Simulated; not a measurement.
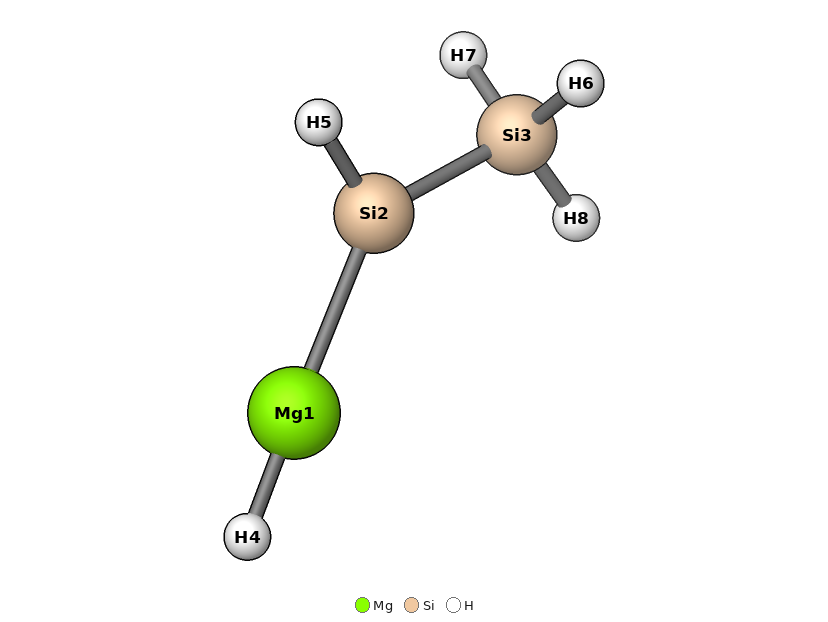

Atoms carry their numbers in the input. The species has charge +1 and is a spin singlet. The geometry was computed by an optimisation with PBE0-D4/def2-TZVP. No frequency run is at hand to confirm it as a minimum.

Give the bond lengths.

| bond | length (Å) |
| --- | --- |
| Mg1–Si2 | 2.717 |
| Mg1–H4 | 1.669 |
| Si2–Si3 | 2.359 |
| Si2–H5 | 1.495 |
| Si3–H6 | 1.485 |
| Si3–H7 | 1.484 |
| Si3–H8 | 1.477 |

Cost: a run of the PBE0-D4/def2-TZVP relaxation behind this (8 atoms in its input) needed 47 s (wall time) on 2 threads of Intel Xeon Platinum 8259CL. The host was shared with other jobs. The program was a development build.
